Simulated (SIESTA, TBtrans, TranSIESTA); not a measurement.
# Transport through Al chain with one bond drawn out by 0.5 Å, part 2 of 4

How does Al chain with one bond drawn out by 0.5 Å carry current as the voltage rises? The current runs along the third cell vector; the first and last atoms are layers of the leads.

SIESTA 5.4.2, TranSIESTA 5.4.2 and TBtrans 5.4.2; LDA, numerical atomic orbitals (DZP), PseudoDojo norm-conserving files converted to PSML; Green functions with half-infinite leads (the session's first sound run).

So far. Step 2 (One principal layer of the lead): SIESTA lists orbital radii in bohr. The longest on the lead's atoms, 7.95 bohr, is 4.21 Å, so two such orbitals overlap up to 8.42 Å; the nearest atoms of layers two apart are 12.00 Å apart. The projectors of the pseudopotentials let the Hamiltonian reach a little farther than the overlap. Step 3 (Self-consistent junction, 0 V): The open region is not held to a fixed charge; it ends 6.8e-4 electron over neutrality, which is small.

**4. Transmission at zero bias**

This step: LDA, numerical atomic orbitals (DZP), PseudoDojo norm-conserving files converted to PSML; open system by non-equilibrium Green functions (TBtrans 5.4.2).

With the Hamiltonian fixed, the transmission follows on an energy grid along the real axis; no further self-consistency is needed.

Input file TBT.fdf:

```
TS.Voltage 0 eV
%block TBT.k
  1 0 0 0.0
  0 1 0 0.0
  0 0 1 0.0
%endblock TBT.k
%block TBT.Contour.line
  from -2.0125 eV to 2.0125 eV
  delta 0.025 eV
  method mid-rule
%endblock TBT.Contour.line
TBT.T.Bulk true
TBT.DOS.Gf true
TBT.T.Eig 3
TBT.Elecs.Eta 0.0001 eV
TBT.DOS.A true
TBT.Current.Orb true
%include DEV.fdf
```

Command:

```console
OMP_NUM_THREADS=1 mpirun -n 2 tbtrans TBT.fdf > main.tbt0.out
```

The program printed:

```text
[set-up: chosen lines alone; mixer, timer, moment and ruler lines and repeats of a warning are left out throughout]
                           *  WELCOME TO TBtrans  *
reinit: Reading from file TBT.fdf
reinit: System Label: DEV
tbt: Number of transport k-points = 1
tbt: Electronic temperature (reference)             =  300.0000 K
tbt: No applied bias
tbt:           >> Electrodes <<
tbt: >> Left
tbt:   Chemical shift                               =    0.000000 eV
tbt:   Electronic temperature                       =  300.000000 K
tbt:   Electrode self-energy imaginary Eta          =  0.1000E-03 eV
tbt: >> Right
tbt:   Chemical shift                               =    0.000000 eV
tbt:   Electronic temperature                       =  300.000000 K
tbt:   Electrode self-energy imaginary Eta          =  0.1000E-03 eV
ts:              >> TBtrans contour <<
 Left principal cell is perfect!
 Right principal cell is perfect!
Region (4): [A]-device
  [ 5 -- 8 ]
  [ 1 -- 4 ]
  [ 5 -- 7 ]
  [ 9 -- 12 ]
  [ 6 -- 8 ]
Region (2): [TRI] device region
tbt: [memory] sum of electrode and sparse: 625.641 kB
tbt: Estimated file size of DEV.TBT.nc: 1.677 MB
[...]
Currents (ensure entire Fermi function window):
Left -> Right, V [V] / I [A]:  0.00000     V /  0.00000     A
Left -> Right, V [V] / P [W]:  0.00000     V /  0.00000     W
```

It took 1.7 s on 2 MPI ranks of Arm Neoverse V2, shared host; peak memory 0.18 GiB.

Numbers from this step:

```
transmission at the Fermi level : 1.699
open channels of the lead       : 1.998
conductance                     : 1.698 G₀
thermopower                     : 0.4389 μV/K
```

One spin; set to 0 where a lead has no channel. Transmission against energy, zero at the Fermi level:

```tsv
energy (eV)	transmission
-2.0000	0.953
-1.7500	0.975
-1.5000	0.995
-1.2500	0
-1.0000	0
-0.7500	0
-0.5000	0
-0.2500	1.62
0.0000	1.70
0.2500	1.65
0.5000	1.60
0.7500	1.57
1.0000	1.92
1.2500	2.12
1.5000	2.23
1.7500	2.32
2.0000	2.38
```

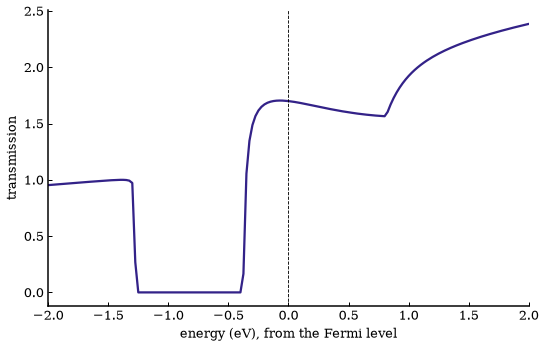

Transmission, plotted against energy.

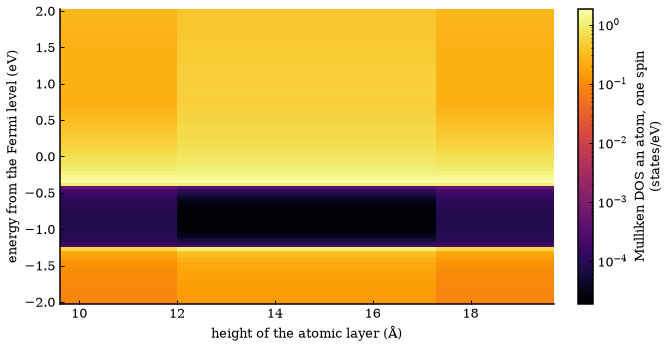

Mulliken DOS an atom, one spin over height of the atomic layer and energy from the Fermi level.

One spin. Open channels of the lead against energy, zero at the Fermi level:

```tsv
energy (eV)	open channels of the lead
-2.0000	1.000
-1.7500	1.000
-1.5000	1.000
-1.2500	2.7e-6
-1.0000	1.1e-8
-0.7500	3.2e-9
-0.5000	1.5e-8
-0.2500	2.00
0.0000	2.00
0.2500	2.00
0.5000	2.00
0.7500	2.00
1.0000	3.00
1.2500	3.00
1.5000	3.00
1.7500	3.00
2.0000	3.00
```

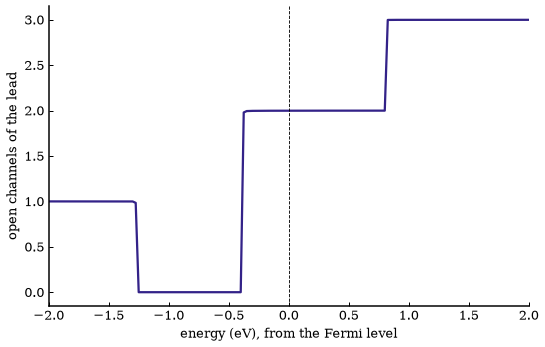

Open channels of the lead, plotted against energy.

The density of states, device has structure finer than the step of the table below, so its rows give means over 0.25 eV, whole bins alone (the curve runs from -2 to 2 eV). Peaks (eV: height): -1.275: 3.10, -0.350: 7.40, 0.525: 2.95.

One spin; device region. Table of density of states, device by energy, zero at the Fermi level; means over each step:

```tsv
energy (eV)	density of states, device (states/eV)
-1.75	0.500
-1.50	0.655
-1.25	0.731
-1.00	2.3e-4
-0.75	2.2e-4
-0.50	0.209
-0.25	5.20
0.00	3.07
0.25	2.23
0.50	1.87
0.75	1.46
1.00	1.45
1.25	1.38
1.50	1.34
1.75	1.31
```

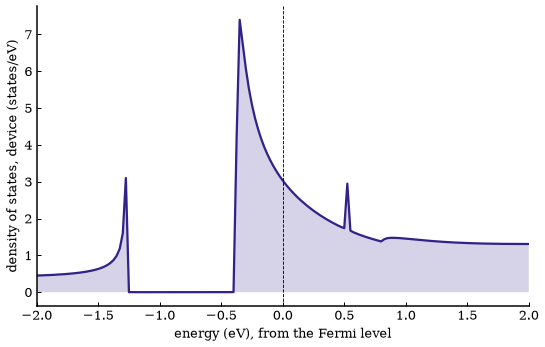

Density of states, device, plotted against energy.

Eigenchannel transmission against energy, zero at the Fermi level:

```tsv
energy (eV)	channel 1	channel 2	channel 3
-2.000	0.953	2.1e-11	8.6e-13
-1.800	0.970	2.2e-11	8.4e-13
-1.600	0.987	2.2e-11	8.3e-13
-1.400	1.000	2.2e-11	8.1e-13
-1.200	1.7e-7	2.3e-11	7.3e-13
-1.000	9.8e-9	2.2e-11	6.2e-13
-0.800	3.4e-9	2.2e-11	5.3e-12
-0.600	2.1e-9	1.2e-10	1.2e-10
-0.400	2.0e-7	2.0e-7	1.9e-9
-0.200	0.835	0.835	2.3e-9
0.000	0.850	0.850	3.8e-9
0.200	0.830	0.830	1.0e-8
0.400	0.809	0.809	8.9e-8
0.600	0.792	0.792	5.2e-7
0.800	0.782	0.782	7.2e-7
1.000	0.779	0.779	0.364
1.200	0.781	0.781	0.530
1.400	0.787	0.787	0.621
1.600	0.796	0.796	0.678
1.800	0.807	0.807	0.719
2.000	0.818	0.818	0.749
```

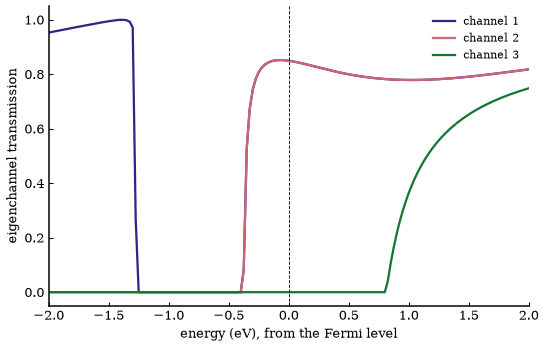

Eigenchannel transmission, plotted against energy.

The conductance is 1.70 G0. The largest eigenchannels at the Fermi level pass 0.85 and 0.85. By hand: With G0 = 2e²/h = 77.48 µS, G = 1.70 × 77.48 µS = 132 µS, a resistance of 7.60 kΩ. Mott's formula S = −(π²k²T/3e) d ln T/dE has the factor 7.33 µV/K × eV at 300 K; T(−0.05 eV) = 1.704 and T(+0.05 eV) = 1.692 give a slope of -0.0698 per eV and S ≈ 0.512 µV/K, against 0.439 from the full integral. The shot noise follows from the channels: F = ΣT(1 − T)/ΣT = 0.256 / 1.70 = 0.15.

**5. Self-consistent junction under bias, bias 0.2 V**

This step: LDA, numerical atomic orbitals (DZP), PseudoDojo norm-conserving files converted to PSML; open system by non-equilibrium Green functions (TranSIESTA 5.4.2).

The lower lead's level is set to +0.1 eV and the upper one's to -0.1 eV. The run starts from the density of the voltage before, since a large jump in bias often fails to converge.

Input file DEV.fdf:

```
SystemLabel DEV
NumberOfAtoms 12
NumberOfSpecies 1
%block ChemicalSpeciesLabel
  1 13 Al
%endblock ChemicalSpeciesLabel
LatticeConstant 1.0 Ang
%block LatticeVectors
  9.000000 0.000000 0.000000
  0.000000 9.000000 0.000000
  0.000000 0.000000 29.300000
%endblock LatticeVectors
AtomicCoordinatesFormat Ang
%block AtomicCoordinatesAndAtomicSpecies
  4.500000 4.500000 1.200000 1
  4.500000 4.500000 3.600000 1
  4.500000 4.500000 6.000000 1
  4.500000 4.500000 8.400000 1
  4.500000 4.500000 10.800000 1
  4.500000 4.500000 13.200000 1
  4.500000 4.500000 16.100000 1
  4.500000 4.500000 18.500000 1
  4.500000 4.500000 20.900000 1
  4.500000 4.500000 23.300000 1
  4.500000 4.500000 25.700000 1
  4.500000 4.500000 28.100000 1
%endblock AtomicCoordinatesAndAtomicSpecies
XC.Functional LDA
XC.Authors PW92
PAO.BasisSize DZP
PAO.EnergyShift 0.01 Ry
PAO.SplitNorm 0.15
Mesh.Cutoff 250 Ry
ElectronicTemperature 300 K
Spin non-polarized
MaxSCFIterations 120
SCF.MustConverge true
SCF.DM.Tolerance 0.002
SCF.H.Tolerance 0.03 eV
TS.SCF.DM.Tolerance 0.0001
TS.SCF.H.Tolerance 3.675e-04 Ry
SCF.Mixer.Method Pulay
SCF.Mixer.Weight 0.1
SCF.Mixer.History 4
WriteMullikenPop 1
%block kgrid.MonkhorstPack
  1 0 0 0.0
  0 1 0 0.0
  0 0 6 0.0
%endblock kgrid.MonkhorstPack
%block TS.Elecs
  Left
  Right
%endblock TS.Elecs
%block TS.Elec.Left
  HS ELEC.TSHS
  DM-init bulk
  chemical-potential Left
  semi-inf-direction -A3
  electrode-position 1
  bulk true
  Eta 0.0001 eV
  Out-of-core true
  tbt.Out-of-core false
%endblock TS.Elec.Left
%block TS.Elec.Right
  HS ELEC.TSHS
  DM-init bulk
  chemical-potential Right
  semi-inf-direction +A3
  electrode-position end -1
  bulk true
  Eta 0.0001 eV
  Out-of-core true
  tbt.Out-of-core false
%endblock TS.Elec.Right
%block TS.ChemPots
  Left
  Right
%endblock TS.ChemPots
%block TS.ChemPot.Left
  mu V/2
  contour.eq
    begin
      C-Left
      T-Left
    end
%endblock TS.ChemPot.Left
%block TS.Contour.C-Left
  part circle
  from -30.0 eV + V/2 to -10 kT + V/2
  points 25
  method g-legendre
%endblock TS.Contour.C-Left
%block TS.Contour.T-Left
  part tail
  from prev to inf
  points 10
  method g-fermi
%endblock TS.Contour.T-Left
%block TS.ChemPot.Right
  mu -V/2
  contour.eq
    begin
      C-Right
      T-Right
    end
%endblock TS.ChemPot.Right
%block TS.Contour.C-Right
  part circle
  from -30.0 eV - V/2 to -10 kT - V/2
  points 25
  method g-legendre
%endblock TS.Contour.C-Right
%block TS.Contour.T-Right
  part tail
  from prev to inf
  points 10
  method g-fermi
%endblock TS.Contour.T-Right
TS.Elecs.Neglect.Principal true
TS.Contours.Eq.Pole 2.5 eV
%block TS.Contours.nEq
  neq
%endblock TS.Contours.nEq
%block TS.Contour.nEq.neq
  part line
  from -|V|/2 - 5 kT to |V|/2 + 5 kT
  delta 0.02 eV
  method mid-rule
%endblock TS.Contour.nEq.neq
SaveElectrostaticPotential true
DM.UseSaveDM true
SolutionMethod transiesta
TS.Voltage 0.2 eV
TS.SCF.dQ.Converge false
TS.Contours.nEq.Eta 0.005 eV
```

Command:

```console
OMP_NUM_THREADS=1 mpirun -n 2 siesta DEV.fdf > main.scf0.2.out
```

The program printed:

```text
[set-up: chosen lines alone; mixer, timer, moment and ruler lines and repeats of a warning are left out throughout]
                           *  WELCOME TO SIESTA  *
reinit: Reading from file DEV.fdf
reinit: System Label: DEV
# WARNING: This information might be incomplete!
siesta: System type = chain
initatomlists: Number of atoms, orbitals, and projectors:     12   156   216
redata: Spin configuration                          = none
redata: Mesh Cutoff                                 =   250.0000 Ry
redata: Max. number of SCF Iter                     =      120
Total number of electrons:    36.000000
siesta: k-grid: Number of k-points = 4
ts: Voltage                                         =    0.2000 Volts
ts: Electronic temperature                          =  300.000000 K
ts: Solution method                                 =    BTD
ts:           >> Electrodes <<
ts: >> Left
ts:   Semi-infinite direction for electrode         = negative wrt. E3
ts:   Chemical shift                                =    0.100000 eV
ts:   Electronic temperature                        =  300.000000 K
ts:   Bulk H, S in electrode region                 =    T
ts: >> Right
ts:   Semi-infinite direction for electrode         = positive wrt. E3
ts:   Chemical shift                                =   -0.100000 eV
ts:   Electronic temperature                        =  300.000000 K
ts:   Bulk H, S in electrode region                 =    T
ts:            >> Residual contour <<
ts:    Number of poles                              =   16
ts:    Number of poles                              =   16
ts:          >> Equilibrium contour <<
ts:         >> non-Equilibrium contour <<
 Left principal cell is perfect!
 Right principal cell is perfect!
Attempting to read DM, EDM from TSDE file... Succeeded...
                     *  WELCOME TO TRANSIESTA  *
InitMesh: MESH = 90 x 90 x 288 = 2332800
InitMesh: Mesh cutoff (required, used) =   250.000   267.025 Ry
[...]
transiesta: Charge distribution, target =     36.00000
Total charge                  [Q]  :     36.00040
Device                        [D]  :     10.65797
Left                          [E1] :    10.71490
Left                 / device [C1] :     1.31377
Right                         [E2] :    10.71490
Right                / device [C2] :     1.31377
Other                         [O]  :      1.28510
Excess charge                [dQ]  :  3.98852E-04
ts-q:         D        E1        C1        E2        C2         dQ
ts-q:    10.639    10.715     1.303    10.715     1.282 -0.613E-01
[...]
iscf     Eharris(eV)        E_KS(eV)     FreeEng(eV)     dDmax    Ef(eV) dHmax(eV)
ts-scf:    1     -997.441289     -998.234145     -998.234145  0.052897 -4.119589  1.525740
ts-q:    10.822    10.715     1.231    10.715     1.414  0.182E+00
ts-scf:    2     -996.948195     -998.695592     -998.695592  0.124811 -4.119589  4.248952
ts-q:    10.643    10.715     1.284    10.715     1.334 -0.246E-01
ts-scf:    3     -997.628691     -998.743086     -998.743086  0.094364 -4.119589  0.230646
ts-q:    10.687    10.715     1.286    10.715     1.335  0.230E-01
ts-scf:    4     -999.197677     -998.970436     -998.970436  0.003357 -4.119589  0.148798
ts-q:    10.676    10.715     1.284    10.715     1.333  0.852E-02
ts-scf:    5     -998.779765     -998.876011     -998.876011  0.002092 -4.119589  0.071946
ts-q:    10.669    10.715     1.284    10.715     1.332 -0.928E-03
ts-scf:    6     -998.755144     -998.816291     -998.816291  0.001614 -4.119589  0.020675
ts-q:    10.669    10.715     1.283    10.715     1.332 -0.593E-03
ts-scf:    7     -998.814529     -998.815358     -998.815358  0.000680 -4.119589  0.015269
ts-q:    10.669    10.715     1.283    10.715     1.332 -0.636E-03
ts-scf:    8     -998.803468     -998.809426     -998.809426  0.000872 -4.119589  0.010816
ts-q:    10.668    10.715     1.283    10.715     1.332 -0.184E-02
ts-scf:    9     -998.795668     -998.802619     -998.802619  0.000529 -4.119589  0.007134
ts-q:    10.668    10.715     1.284    10.715     1.332 -0.138E-02
ts-scf:   10     -998.806128     -998.804345     -998.804345  0.000132 -4.119589  0.005690
ts-q:    10.668    10.715     1.284    10.715     1.332 -0.209E-02
ts-scf:   11     -998.794973     -998.799723     -998.799723  0.000185 -4.119589  0.004756
ts-q:    10.668    10.715     1.284    10.715     1.332 -0.172E-02
ts-scf:   12     -998.804697     -998.802175     -998.802175  0.000280 -4.119589  0.005401
ts-q:    10.668    10.715     1.284    10.715     1.332 -0.146E-02
ts-scf:   13     -998.804511     -998.803333     -998.803333  0.000232 -4.119589  0.003625
ts-q:    10.668    10.715     1.284    10.715     1.332 -0.162E-02
ts-scf:   14     -998.801618     -998.802486     -998.802486  0.000094 -4.119589  0.004216
SCF Convergence by DM+H criterion
max |DM_out - DM_in|         :     0.0000940337
max |H_out - H_in|      (eV) :     0.0042157410
     Q(TS) - Q(dev)          :    -0.0016221663
SCF cycle converged after 14 iterations
[...]
siesta: E_KS(eV) =             -742.2222
[...]
Max    1.830295    constrained
[...]
Max    1.830295    constrained
[...]
transiesta: Charge distribution, target =     36.00000
Total charge                  [Q]  :     35.99838
Device                        [D]  :     10.66769
Left                          [E1] :    10.71490
Left                 / device [C1] :     1.28408
Right                         [E2] :    10.71490
Right                / device [C2] :     1.33170
Other                         [O]  :      1.28510
Excess charge                [dQ]  : -1.62217E-03
[...]
siesta: Final energy (eV):
siesta:  Band Struct. =    -256.636520
siesta:       Kinetic =     239.548561
siesta:       Hartree =     429.891269
siesta:         Edftu =       0.000000
siesta:       Eso     =       0.000000
siesta:    Ext. field =       0.000000
siesta:         Exch. =    -272.886036
siesta:         Corr. =     -53.086757
siesta:     Bulk bias =       0.000000
siesta:   Exch.-corr. =    -325.972793
siesta:  Ion-electron =   -1048.847765
siesta:       Ion-ion =     -36.841506
siesta:       Ekinion =       0.000000
siesta: D3 dispersion =       0.000000
siesta:         Total =    -742.222234
ts:         E-dN  =      -0.044344
ts:     Band Stru =     -97.277365
ts:       Kinetic =      83.913514
ts:      Ion-elec =   -1149.792969
ts:         Total =    -998.802486
siesta:         Fermi =      -4.119589
siesta: Atomic forces (eV/Ang):
siesta:      1    0.000000   -0.000000   -0.104857
siesta:      2   -0.000000   -0.000000    0.007454
siesta:      3   -0.000000    0.000000    0.013059
siesta:      4   -0.000000    0.000000    0.145537
siesta:      5    0.000000   -0.000000   -0.169504
siesta:      6    0.000000    0.000000    1.762830
siesta:      7   -0.000000   -0.000000   -1.830295
siesta:      8   -0.000000   -0.000000    0.172355
siesta:      9    0.000000    0.000000    0.102694
siesta:     10    0.000000   -0.000000   -0.047871
siesta:     11   -0.000000   -0.000000    0.006283
siesta:     12   -0.000000   -0.000000   -0.109838
siesta: ----------------------------------------
siesta:    Tot   -0.000000   -0.000000   -0.052153
[...]
WARNING: BASIS_ENTHALPY and BASIS_HARRIS_ENTHALPY files are deprecated. They will be removed in future releases.
[...]
Mulliken Atomic Populations:
Atom #   charge [q] valence [e]  Species
     1    -0.000000    3.000000  Al
     2     0.000002    2.999998  Al
     3    -0.000406    3.000406  Al
     4     0.000914    2.999086  Al
     5    -0.007725    3.007725  Al
     6     0.004425    2.995575  Al
     7     0.012232    2.987768  Al
     8     0.015483    2.984517  Al
     9    -0.022513    3.022513  Al
    10    -0.000788    3.000788  Al
    11    -0.000001    3.000001  Al
    12     0.000000    3.000000  Al
--------------------
 Total     0.001622
[...]
dhscf: Vacuum level (max, mean) =    0.010079   -0.128069 eV
[...]
Job completed
Job completed
```

Run time: 16 s. Hardware: 2 MPI ranks; peak memory 0.69 GiB.

This step gave:

```
excess charge of the open region : -0.00162 e
```

The potential energy less that at 0 V, bias 0.2 V oscillates, so the rows of the table below give means over windows of 5.19 Å about each position, cut where the curve ends. Its maxima inside the range that stand out by 2 % of the span (Å: eV): 8.5: 0.0891, 12.7: 0.0603, 15.0: -8.2e-5, 17.9: -0.0368, 23.4: -0.0779. Its minima: 6.2: 0.0715, 11.2: 0.0178, 14.3: -0.00518, 16.7: -0.0651, 20.7: -0.0948.

Electrostatic, mean over the points within 1.5 Å of the atoms' projections. The potential energy less that at 0 V, bias 0.2 V by z; means over each step:

```tsv
z (Å)	potential energy less that at 0 V, bias 0.2 V (eV)
2.60	0.0865
7.79	0.0739
12.97	0.0222
18.16	-0.0598
23.35	-0.0827
28.54	-0.0924
```

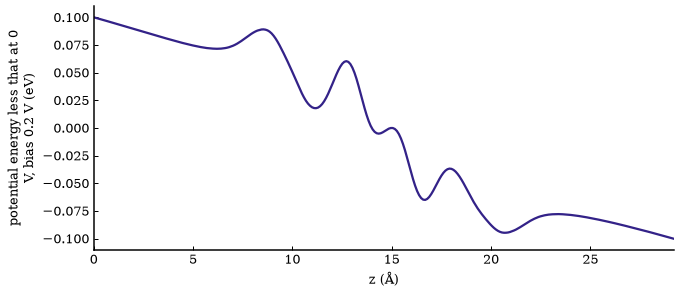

Potential energy less that at 0 V, bias 0.2 V against z.

The open region is not held to a fixed charge; it ends 0.0016 electron under neutrality, which is small. Over a third of the bias falls in the electrode layers or within 2 Å of them; a longer scattering region was not tried.

**6. Transmission and current under bias, bias 0.2 V**

This step: LDA, numerical atomic orbitals (DZP), PseudoDojo norm-conserving files converted to PSML; open system by non-equilibrium Green functions (TBtrans 5.4.2).

The transmission is formed anew from the Hamiltonian under bias, and the current is its integral weighted by the difference of the leads' Fermi functions.

TBT.fdf, as its differences from that of step 4:

```diff
@@ -1,2 +1,2 @@
-TS.Voltage 0 eV
+TS.Voltage 0.2 eV
 %block TBT.k
```

Command:

```console
OMP_NUM_THREADS=1 mpirun -n 2 tbtrans TBT.fdf > main.tbt0.2.out
```

The program printed:

```text
[set-up: chosen lines alone; mixer, timer, moment and ruler lines and repeats of a warning are left out throughout]
                           *  WELCOME TO TBtrans  *
reinit: Reading from file TBT.fdf
reinit: System Label: DEV
tbt: Number of transport k-points = 1
tbt: Electronic temperature (reference)             =  300.0000 K
tbt: Voltage                                        =    0.2000 Volts
tbt:           >> Electrodes <<
tbt: >> Left
tbt:   Chemical shift                               =    0.100000 eV
tbt:   Electronic temperature                       =  300.000000 K
tbt:   Electrode self-energy imaginary Eta          =  0.1000E-03 eV
tbt: >> Right
tbt:   Chemical shift                               =   -0.100000 eV
tbt:   Electronic temperature                       =  300.000000 K
tbt:   Electrode self-energy imaginary Eta          =  0.1000E-03 eV
ts:              >> TBtrans contour <<
 Left principal cell is perfect!
 Right principal cell is perfect!
Region (4): [A]-device
  [ 5 -- 8 ]
  [ 1 -- 4 ]
  [ 5 -- 7 ]
  [ 9 -- 12 ]
  [ 6 -- 8 ]
Region (2): [TRI] device region
tbt: [memory] sum of electrode and sparse: 625.641 kB
tbt: Estimated file size of DEV.TBT.nc: 1.677 MB
[...]
Currents (ensure entire Fermi function window):
Left -> Right, V [V] / I [A]: 0.200000     V / 0.131754E-04 A
Left -> Right, V [V] / P [W]: 0.200000     V / -.133109E-05 W
```

Wall time 1.7 s (2 MPI ranks); peak memory 0.19 GiB.

This step gave:

```
current : 2.64e-5 A, both spins
```

One spin; bias 0.2 V; set to 0 where a lead has no channel. The transmission by energy, zero at the mean Fermi level:

```tsv
energy (eV)	transmission
-2.000	0.951
-1.500	0.955
-1.000	0
-0.500	0
-0.225	1.80
0.000	1.70
0.500	1.58
1.000	1.87
1.500	2.24
2.000	2.39
```

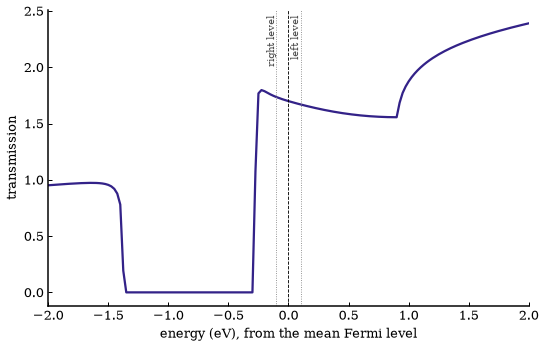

Transmission against energy.

The current is 26.4 μA for both spins, so I/V is 1.70 G0. TBtrans prints one spin, half of that. By hand: Landauer's sum over the window from -0.1 to 0.1 eV: T at five even points is 1.73, 1.72, 1.70, 1.68, 1.67, Simpson's rule gives a mean of 1.70, and I ≈ 77.48 µS × 1.70 × 0.2 V = 26.3 μA, with sharp Fermi edges.

(Part 2 of 4 ends here.)

[Logs are printed without paths, hosts, clocks, repeated set-up lines and the standing remarks that a program may print on its own settings, such as how far it seeks lower states.]

[Hosts, paths, dates, database ids (printed as entryN), source tags and the programs' standing remarks are cut or masked in the printed files.]

[The hand estimate by Mott's formula is printed only where it lies within 25 % of the full integral.]
